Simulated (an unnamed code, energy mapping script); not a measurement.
## Spin model of EuN in a distorted rock-salt structure from collinear orders

Aim: the exchange couplings of EuN in a distorted rock-salt structure from the energies of a few collinear orders, and the ordering temperature that they give.

Main program and level: unnamed code; PBE with U = 6 eV on Eu f, ortho-atomic projectors; plane waves, U on orthogonalised atomic orbitals unless named otherwise, collinear spin, no spin–orbit coupling.

## Step 1: Set-up

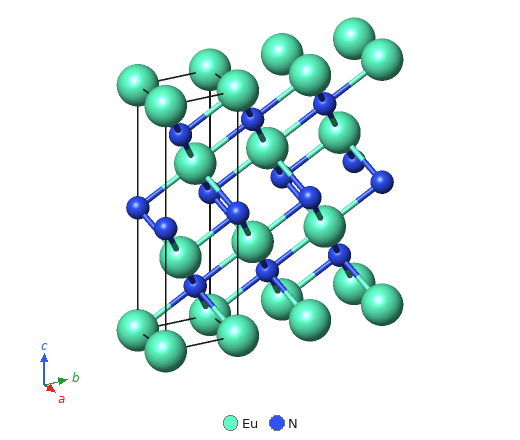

The starting structure, seen slightly off an axis (europium green, nitrogen blue). 1×3×1 cells are drawn. This picture shows the conventional cell, with its axes. Bonds to atoms that aren't drawn are left out. Some periodic images of atoms are drawn too.

Coordinates:

```cif
data_structure
_symmetry_space_group_name_H-M 'P 1'
_symmetry_Int_Tables_number 1
_cell_length_a 3.5750
_cell_length_b 3.5557
_cell_length_c 3.5750
_cell_angle_alpha 59.819
_cell_angle_beta 60.000
_cell_angle_gamma 59.819
_cell_volume 32.05
loop_
_atom_site_label
_atom_site_type_symbol
_atom_site_fract_x
_atom_site_fract_y
_atom_site_fract_z
_atom_site_occupancy
Eu1 Eu 0.00000 0.00000 0.00000 1
N2 N 0.50000 0.50000 0.50000 1
```

This cell was built for the study (rocksalt prototype, lattice guessed from radii), not taken from an experiment; the compound need not form in this structure.

A spin of about 6 μB marks Eu³⁺ (4f⁶), whose orbital moment cancels the spin once spin–orbit coupling acts (J = 0), so a spin-only order is wrong in kind for the real crystal.

The cell was relaxed beforehand in the unnamed code under PBE with U = 6 eV on Eu f, ortho-atomic projectors, from parallel moments.

A Hubbard U penalises fractional filling of the shell. It raises the cost of virtual hops to the neighbours, so couplings that rest on such hops usually weaken.

## Step 2: A first run with parallel moments

One run in the crystal's own cell, under PBE with U = 5.4 eV on Eu f, ortho-atomic projectors, shows which elements keep a moment. Transition or f elements with 0.3 μB or more enter the spin model; moments induced on other atoms do not.

File input.yaml:

```yaml
crystal:
  lattice:
    - [0.0, 2.527941719, 2.52794172]
    - [2.514206847, 0.013734908, 2.514206811]
    - [2.527941702, 2.527941737, -1.8e-08]
  atoms:
    - { symbol: Eu, position: [0.0, 0.0, 0.0], spin: 7.0 }
    - { symbol: "N", position: [0.5, 0.5, 0.5] }
magnetization:
  spin_polarized: true
kpoints:
  mp_grid: { grid: [9, 9, 9] }
hamiltonian:
  xc: pbe
  hubbard:
    sites: [{ species: Eu, l: f, u_eff: 5.4 }]
    projectors: ortho-atomic
scf:
  occupations: { method: fermi_dirac, width: 0.05 }
output:
  eigenvalues: true
```

On the command line:

```sh
$ dft run input.yaml --threads 4 --pin off --max-ram 8192MiB --backend cpu --events-out ev --progress --plain --runs-dir out
```

Numbers of over 12 decimals in the logs are rounded to 6 here.

Output:

```text
Engine: dft, aarch64-unknown-linux-gnu
Pseudopotentials: kind: paw
Pseudopotential: Eu, paw, valence charge 17, recommended cutoff 420 eV (normal), Eu.paw
Pseudopotential: N, paw, valence charge 5, recommended cutoff 420 eV (normal), N.paw
Functional definition: PBE
  parameter kappa = 0.804
  parameter beta = 0.066725
  exchange = pbe_x(kappa = kappa, mu = beta*pi^2/3)
  correlation = pbe_c(beta = beta)
Crystal: 2 atoms, lattice volume = 32.046 Å³
Basis set: ecut = 420 eV, 609 PW (Γ)
Bands: 21, of which v1, the nominal top of the filled ones, is band 11 counted from 1 (10 counted from 0)
Symmetry: 12 space group operations
Space group: R-3m (ITA 166), of the structure as read, at distance tolerance 3.2e-5 Å
Magnetic group: BNS 166.97 (UNI 1327), of the structure as read, at distance tolerance 3.2e-5 Å
k-points: 85 of 729
Non-local potential: Eu, projectors of the file, l = 0: 3, l = 1: 2, l = 2: 2, l = 3: 3
Non-local potential: N, projectors of the file, l = 0: 2, l = 1: 2, l = 2: 1
PAW form: soft (Blöchl's): semilocal exchange-correlation on the pseudo side does not see the compensation charge
PAW one-centre angular grid: Eu, 590 points (default); XC on 64 Gauss nodes
PAW one-centre angular grid: N, 110 points (default); XC on 64 Gauss nodes
Initial density: superposition of atomic densities (chi_scale 0.1, normalization cell)
Initial wavefunctions: pseudopotential atomic-orbital guess
Functional: x = pbe(κ = 0.804, μ = 0.219515), c = pbe(β = 0.066725)
SCF iter   1: F=—  HF=-9152.215692 eV  |F-HF|=—  |Δ(HF+E_count)|=         —  Δρ=8.66e-2 (↑5.84e-2 ↓8.66e-2)  dr2=6.49e0  dr2_m=5.72e-1  M=6.001 μB ∫|m|=6.769 μB  β_m=0.30  ethr=3.10e-3  ⟨swp⟩=5.6  Hψ=15293  notcnv=0  defer=15
preconditioner: auto → Kerker (q_TF=auto, 2.563 Å⁻¹)  [metal: Δε(μ)=0.011 eV  Ē_g=15.483 eV  σ=0.050 eV  W_gap=0.06  n_scr=14 (ndim 8)  ℏωp=29.3 eV  f_vac=0.000  D(μ)=1.84/eV (n_scr^D=14)]
spin=Collinear: Kerker preconditioning applied to the charge; magnetization (m = ρ↑ − ρ↓) channel mixes plain (no charge-response kernel on spin).
SCF iter   2: F=—  HF=-9150.848082 eV  |F-HF|=—  |Δ(HF+E_count)|=    1.37e0  Δρ=4.85e-2 (↑3.13e-2 ↓4.85e-2)  dr2=1.44e0  dr2_m=2.76e-1  M=6.040 μB ∫|m|=6.920 μB  β_m=0.44  ethr=3.10e-3  ⟨swp⟩=3.0  Hψ=7979  notcnv=0
SCF iter   3: F=—  HF=-9150.865997 eV  |F-HF|=—  |Δ(HF+E_count)|=   1.79e-2  Δρ=2.15e-2 (↑2.15e-2 ↓1.58e-2)  dr2=1.58e-1  dr2_m=5.40e-2  M=6.091 μB ∫|m|=7.130 μB  β_m=0.71  ethr=3.10e-3  ⟨swp⟩=2.6  Hψ=6760  notcnv=0
SCF iter   4: F=—  HF=-9151.053875 eV  |F-HF|=—  |Δ(HF+E_count)|=   1.88e-1  Δρ=8.82e-3 (↑8.82e-3 ↓7.93e-3)  dr2=4.35e-2  dr2_m=1.17e-2  M=6.027 μB ∫|m|=7.320 μB  β_m=0.77  ethr=7.20e-4  ⟨swp⟩=2.9  Hψ=7450  notcnv=0
[...]
SCF iter  10: F=—  HF=-9151.415106 eV  |F-HF|=—  |Δ(HF+E_count)|=   2.53e-7  Δρ=2.33e-5 (↑2.33e-5 ↓3.48e-6)  dr2=1.75e-7  dr2_m=3.90e-8  M=6.000 μB ∫|m|=6.376 μB  β_m=0.94  ethr=1.02e-8  ⟨swp⟩=2.5  Hψ=5240  notcnv=0  defer=123
SCF iter  11: F=-9151.415106 eV  HF=-9151.415106 eV  |F-HF|=2.60e-10  |Δ(HF+E_count)|=   3.93e-8  Δρ=4.35e-6 (↑4.35e-6 ↓1.72e-6)  dr2=3.43e-9  dr2_m=2.46e-9  M=6.000 μB ∫|m|=6.376 μB  ethr=4.55e-10  ⟨swp⟩=6.4  Hψ=13476  notcnv=0
SCF 1 converged in 11 iterations: F = -9151.415106 eV  dr2 = 3.43e-9
[...]
Symmetry: 6 space group operations
k-points: 125 of 729
[...]
Starting moments: Σ|m| = 7 μB on 1 of 2 sites; this step starts from the density that it was given
[...]
spin=Collinear: Kerker preconditioning applied to the charge; magnetization (m = ρ↑ − ρ↓) channel mixes plain (no charge-response kernel on spin).
[...]
an SCF along what the orbitals of the run's state read of its open shells (or to have them read: on a GPU, or by another smearing), with 6 of the crystal's symmetry operations given up (125 k-points in place of 85), reached no lower state that the run goes on to. This is no proof of a minimum
SCF converged after 27 iterations (16 of them in the search for the orbital order of the open f shells)
Magnetization: 6.0000 μB (14.0000 up, 8.0000 down)
Absolute magnetization: 6.3763 μB (∫|ρ↑−ρ↓|, with the PAW one-centre terms)
Spin contamination: 0.0639 ħ² per cell (⟨S²⟩ above its minimum at these occupations)
Per-site moments (μB) at R_I (Å): [(5.983448, 1.039951), (-0.186377, 1.039951)]
Free energy (F): -9151.415106 eV
Harris-Foulkes:  -9151.415106 eV  (|F-HF|=2.60e-10)
Internal energy: -9151.411713 eV  (E = F + TS)
E sigma→0 (E₀):  -9151.413410 eV
Entropy (-TS):   -0.003393 eV (-1.696 meV/atom)
Fermi energy:    13.754620 eV
--- Per-component energies (eV) ---
  E_band       = 41.733652
  E_kinetic    = 500.569930
  E_local      = -1715.841337  (includes V_loc(G=0)·N_el)
  E_nonlocal   = 471.284193
  E_hartree    = 650.722220
  E_xc         = -248.640419
  E_vxc        = -293.670716  (∫ρ·V_xc dr)
  E_hubbard    = 0.389436  (on-site DFT+U / exact-exchange correction)
  E_vhub       = -15.784226  (the Hubbard potential's part of the band-sum identity)
  E_paw        = -6489.638772  (= ΣΔE_a)
  E_vpaw       = -206.270781  (= ΣTr[D̂ρ^β])
  E_aug_tail   = 0.000093  (compensation charges beyond the density's cutoff)
  E_ewald      = -2320.257058
  E_smearing   = -0.003393  (= −TS)
  E_closure    = -0.000000  (closes the sum)
  Σ components = -9151.415106   (vs F -9151.415106, Δ=0.00e0)
--- Band table (eV; the first three rows and the last of 170) ---
  k-point 0 ↑: bands = [... 7 lower, 8.6189, 8.7245, 8.9191, 8.9191, 12.8812, 14.1977, 14.1977, 15.0257, ... 6 higher]
  k-point 1 ↑: bands = [... 7 lower, 8.6013, 8.7396, 8.9009, 8.9221, 12.6955, 13.4019, 13.6823, 14.6643, ... 6 higher]
  k-point 2 ↑: bands = [... 7 lower, 8.5657, 8.7795, 8.8630, 8.9340, 11.8855, 12.3992, 12.7541, 14.2451, ... 6 higher]
  k-point 84 ↓: bands = [... 7 lower, 12.4724, 17.3009, 17.6454, 18.1264, 18.6016, 18.7078, 18.8447, 18.8628, ... 6 higher]
Occupation matrices written to <dir>
```

Run time: 17 s. Hardware: 4 threads of Arm Neoverse V2, shared host; peak memory 0.71 GiB.

Reading the cycles: dr2 is the Hartree energy of the density residual (eV), the measure of convergence; HF is the Harris–Foulkes estimate of the energy, which meets the free energy F at convergence.

Spin moment in the sphere by atom:

```
atom  spin moment in the sphere (μB)
 Eu1                            5.98
  N2                           -0.19
```

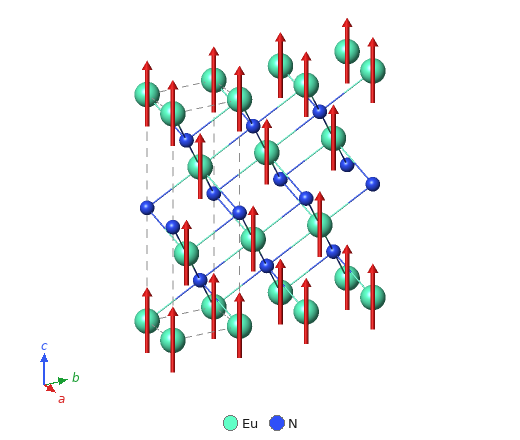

Spin moment in the sphere as arrows, the longest 5.98 μB. Up and down stand for the sign. Arrows give size and sign along the axis of quantisation, drawn up and down the page. Bonds to atoms that aren't drawn are left out. 1×3×1 conventional cells are drawn. Some periodic images of atoms are drawn too.

The run ends ferromagnetic; Eu carries the moments.

## Step 3: One set of occupation matrices for all orders

A corrected shell can settle in several orbital fillings. One parallel run, with an occupation width a fifth wider than the orders use, therefore is to supply the occupation matrices. All orders start from them.

input.yaml, the sections that differ from step 2:

```yaml
kpoints:
  mp_grid: { grid: [12, 12, 12] }
hamiltonian:
  xc: pbe
  hubbard:
    sites: [{ species: Eu, l: f, u_eff: 6.0 }]
    projectors: ortho-atomic
scf:
  occupations: { method: fermi_dirac, width: 0.06 }
# crystal, magnetization, output: as in step 2
```

Output:

```text
[...]
Crystal: 2 atoms, lattice volume = 32.046 Å³
Basis set: ecut = 420 eV, 609 PW (Γ)
Bands: 21, of which v1, the nominal top of the filled ones, is band 11 counted from 1 (10 counted from 0)
Symmetry: 12 space group operations
[...]
k-points: 189 of 1728
[...]
SCF iter   1: F=—  HF=-9151.991970 eV  |F-HF|=—  |Δ(HF+E_count)|=         —  Δρ=8.65e-2 (↑5.61e-2 ↓8.65e-2)  dr2=6.21e0  dr2_m=5.66e-1  M=6.006 μB ∫|m|=6.815 μB  β_m=0.30  ethr=3.10e-3  ⟨swp⟩=5.5  Hψ=34082  notcnv=0  defer=43
[...]
SCF iter  10: F=-9151.377066 eV  HF=-9151.377066 eV  |F-HF|=2.91e-10  |Δ(HF+E_count)|=   3.21e-7  Δρ=6.10e-6 (↑6.10e-6 ↓4.88e-6)  dr2=1.55e-8  dr2_m=6.22e-9  M=6.000 μB ∫|m|=6.340 μB  ethr=1.74e-10  ⟨swp⟩=4.3  Hψ=28116  notcnv=0
SCF 1 converged in 10 iterations: F = -9151.377066 eV  dr2 = 1.55e-8
[...]
Symmetry: 6 space group operations
k-points: 294 of 1728
[...]
SCF converged after 26 iterations (16 of them in the search for the orbital order of the open f shells)
Magnetization: 6.0000 μB (14.0000 up, 8.0000 down)
Absolute magnetization: 6.3399 μB (∫|ρ↑−ρ↓|, with the PAW one-centre terms)
[...]
Per-site moments (μB) at R_I (Å): [(5.965745, 1.039951), (-0.168417, 1.039951)]
Free energy (F): -9151.377066 eV
[...]
Internal energy: -9151.375365 eV  (E = F + TS)
E sigma→0 (E₀):  -9151.376216 eV
Entropy (-TS):   -0.001701 eV (-0.851 meV/atom)
Fermi energy:    13.851217 eV
[...]
--- Band table (eV; the first three rows and the last of 378) ---
  k-point 0 ↑: bands = [... 7 lower, 8.1611, 8.2816, 8.4703, 8.4703, 13.0352, 14.1857, 14.1857, 15.1410, ... 6 higher]
  k-point 1 ↑: bands = [... 7 lower, 8.1512, 8.2903, 8.4605, 8.4722, 12.9102, 13.6843, 13.8712, 14.9263, ... 6 higher]
  k-point 2 ↑: bands = [... 7 lower, 8.1267, 8.3145, 8.4367, 8.4787, 12.4593, 12.8221, 13.2083, 14.6059, ... 6 higher]
  k-point 188 ↓: bands = [... 7 lower, 12.4162, 17.4637, 17.7150, 18.0944, 18.7558, 18.8609, 18.9791, 19.0033, ... 6 higher]
Occupation matrices written to <dir>
```

Elapsed: 43 s, on 4 threads; peak memory 1.3 GiB; 2.6 min of CPU time.

Read from the output:

```
final state                       : ferromagnetic
electrons in the corrected shells : 6.106 e
largest moment                    : 5.966 μB
```

## Step 4: Parallel start in cell A (4 atoms)

Each cell gets its own parallel run on the same mesh, so that most of the mesh error cancels in the differences.

File input.yaml:

```yaml
crystal:
  lattice:
    - [-0.013734855, -2.514206829, 2.514206829]
    - [0.0, -2.527941719, -2.52794172]
    - [5.042148549, 0.013734926, -0.013734927]
  atoms:
    - { symbol: Eu, position: [0.5, 0.5, 0.5], spin: 7.0 }
    - { symbol: Eu, position: [0.0, 0.0, 0.0], spin: 7.0 }
    - { symbol: "N", position: [0.5, 0.5, 0.0] }
    - { symbol: "N", position: [0.0, 0.0, 0.5] }
magnetization:
  spin_polarized: true
kpoints:
  mp_grid: { grid: [10, 10, 7] }
hamiltonian:
  xc: pbe
  hubbard:
    sites:
      - { species: Eu, l: f, u_eff: 6.0 }
      - { site: 0, l: f, u_eff: 6.0, starting_ns: [{ spin: up, occupation_matrix: eu1_major }, { spin: down, occupation_matrix: eu1_minor }] }
      - { site: 1, l: f, u_eff: 6.0, starting_ns: [{ spin: up, occupation_matrix: eu1_major }, { spin: down, occupation_matrix: eu1_minor }] }
    projectors: ortho-atomic
    occupation_matrices:
      eu1_major:
        matrix:
          - [0.69, -0.189, 0.189, 0.0, -0.055, 0.243, 0.243]
          - [-0.189, 0.883, 0.115, 0.0, -0.033, 0.15, 0.149]
          - [0.189, 0.115, 0.883, 0.0, 0.033, -0.149, -0.15]
          - [0.0, 0.0, 0.0, 0.999, 0.0, 0.0, 0.0]
          - [-0.055, -0.033, 0.033, 0.0, 0.989, 0.043, 0.043]
          - [0.243, 0.15, -0.149, 0.0, 0.043, 0.806, -0.193]
          - [0.243, 0.149, -0.15, 0.0, 0.043, -0.193, 0.806]
      eu1_minor:
        matrix:
          - [0.012, 0.0, 0.0, 0.0, 0.0, -0.001, -0.001]
          - [0.0, 0.007, 0.0, 0.0, 0.0, -0.004, 0.0]
          - [0.0, 0.0, 0.007, 0.0, 0.0, 0.0, 0.004]
          - [0.0, 0.0, 0.0, 0.004, 0.0, 0.0, 0.0]
          - [0.0, 0.0, 0.0, 0.0, 0.001, 0.0, 0.0]
          - [-0.001, -0.004, 0.0, 0.0, 0.0, 0.009, 0.0]
          - [-0.001, 0.0, 0.004, 0.0, 0.0, 0.0, 0.009]
scf:
  occupations: { method: fermi_dirac, width: 0.05 }
output:
  eigenvalues: true
```

Output:

```text
Error: invalid value for `hamiltonian.hubbard.occupation_matrices.<name>.matrix`: entry `eu1_major`: each eigenvalue of the Hermitian part (A + A†)/2 must be in [0, 1] (what scf.occupations and, for a Hubbard block, its projectors allow) to within 1e-6; got [0.064325, 1.000022]; an excess that is rounding is cured by diagonalising that part, clipping its eigenvalues to the range and typing the block so rebuilt to 7 decimals or more, rounded to nearest; a larger one is not rounding, and clipping it would specify another state than the one typed: a run's own block outside the range can be given by the file that the run left (hamiltonian.hubbard, starting_ns: [rest of the remark cut]
```

The job ended after 0.05 s (4 threads; peak memory 0.076 GiB).

The program refused the input before any cycle.

The program's message: “Error: invalid value for `hamiltonian.hubbard.occupation_matrices.<name>.matrix`: entry `eu1_major`: each eigenvalue of the Hermitian part (A + A†)/2 must be in [0, 1] (what scf.occupations and, for a …”

## Step 5: Order 2: parallel, cell B of 4 atoms

A new cell needs its own zero of energy.

input.yaml: that of step 4 with these lines changed.

```diff
@@ -2,10 +2,10 @@
   lattice:
-    - [-0.013734855, -2.514206829, 2.514206829]
-    - [0.0, -2.527941719, -2.52794172]
-    - [5.042148549, 0.013734926, -0.013734927]
+    - [-2.514206847, -0.013734908, -2.514206811]
+    - [2.514206847, -2.514206811, -0.013734909]
+    - [-2.541676557, -2.514206847, 5.042148567]
   atoms:
-    - { symbol: Eu, position: [0.5, 0.5, 0.5], spin: 7.0 }
     - { symbol: Eu, position: [0.0, 0.0, 0.0], spin: 7.0 }
-    - { symbol: "N", position: [0.5, 0.5, 0.0] }
-    - { symbol: "N", position: [0.0, 0.0, 0.5] }
+    - { symbol: Eu, position: [0.0, 0.5, 0.5], spin: 7.0 }
+    - { symbol: "N", position: [0.5, 0.25, 0.75] }
+    - { symbol: "N", position: [0.5, 0.75, 0.25] }
 magnetization:
@@ -13,3 +13,3 @@
 kpoints:
-  mp_grid: { grid: [10, 10, 7] }
+  mp_grid: { grid: [12, 12, 12] }
 hamiltonian:
```

Output:

```text
Error: invalid value for `hamiltonian.hubbard.occupation_matrices.<name>.matrix`: entry `eu1_major`: each eigenvalue of the Hermitian part (A + A†)/2 must be in [0, 1] (what scf.occupations and, for a Hubbard block, its projectors allow) to within 1e-6; got [0.064325, 1.000022]; an excess that is rounding is cured by diagonalising that part, clipping its eigenvalues to the range and typing the block so rebuilt to 7 decimals or more, rounded to nearest; a larger one is not rounding, and clipping it would specify another state than the one typed: a run's own block outside the range can be given by the file that the run left (hamiltonian.hubbard, starting_ns: [rest of the remark cut]
```

Elapsed: 0.05 s, on 4 threads; peak memory 0.076 GiB.

The input was rejected at the start.

The program's message: “Error: invalid value for `hamiltonian.hubbard.occupation_matrices.<name>.matrix`: entry `eu1_major`: each eigenvalue of the Hermitian part (A + A†)/2 must be in [0, 1] (what scf.occupations and, for a …”

(Continued in part 2 of 2.)

[Logs and program files are shortened in this print: banners, set-up blocks, solver, clock and traceback lines can be left out without a mark of their own.]

[Logs are printed without paths, hosts, clocks, repeated set-up lines and the standing remarks that a program may print on its own settings, such as how far it seeks lower states.]

[Hosts, paths, dates, database ids (printed as entryN), source tags and the programs' standing remarks are cut or masked in the printed files.]

[Where a cell is said to come from a database of computed structures, the database is the Materials Project.]
